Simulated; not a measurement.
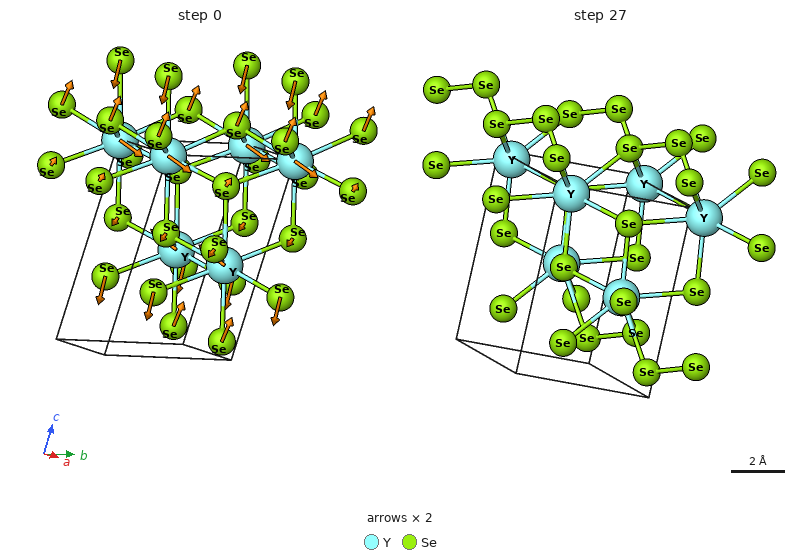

The structure of a crystal of YSe$_{2}$ (built on the fluorite type) (coarse preliminary run) before (left) and after (right) a relaxation, at one scale. The orange arrows give the displacements (the part carried along by the change of the cell is left out), 2 times their true length.

The picture is a ball-and-stick view of the cell of the calculation, reduced to other axes, repeated 2 × 1 × 1 with one cell outlined, seen from a free direction. Lengths and directions refer to the drawn axes.

Case: atoms moved at random (sigma 0.05 Å), then relaxed.

Method: DFT PBE, scalar-relativistic, plane waves, PAW. Settings: plane-wave cutoff 420 eV; k-point mesh 6 × 6 × 6; occupations gaussian; smearing width 0.05 eV; no spin polarisation; cell and atoms relaxed; force threshold 0.02 eV/Å; at most 80 steps.

Question: What changed between the two?

Answer: The run was cut off at its time limit before the relaxation converged, so the last structure is only a point on the way. After 24 accepted moves (27 points after the start) the energy has fallen by 239 meV per atom. The largest force component goes from 0.35 to 0.0065 eV/Å. The pressure goes from 0.25 to 0.08 GPa. The line search rejected the trial steps at points 8, 11 of the run. The SCF was repeated once at an unchanged geometry on a basis and grid sized afresh for the cell, which shifted the energy by 2.0 meV per atom at most. A Y atom moves most relative to the cell: 0.70 Å along [−2 −2 1]. Largest moves by element: Y 0.70 Å, Se 0.61 Å. The volume changes by −0.3 %, with a = b 4.850 → 5.205 Å (+7.3 %), c 8.400 → 7.645 Å (−9.0 %), α 73.2° → 85.0°, β 73.2° → 85.0°, γ 60.0° → 51.3°. Among the contacts that change: Se–Y 2.937 → 4.321 Å, Se–Y 3.085 → 4.321 Å, Se–Se 3.425 → 2.386 Å, Se–Se 3.333 → 3.827 Å. New bonds form, among them: Se–Se (3.43 → 2.39 Å). Bonds break, among them: Se–Y (2.94 → 4.32 Å), Se–Y (3.09 → 4.32 Å). Bond angles that change, for instance: Y–Se–Y 109.5° → 125.7°, Y–Se–Y 110.7° → 125.7°, Y–Se–Y 111.1° → 97.5°. The space group (tolerance 0.01 Å) goes from P1 (No. 1) to C2/m (No. 12). The run took 27 min on 2 threads of Arm Neoverse V2, on a shared host, peak memory 1.1 GiB.
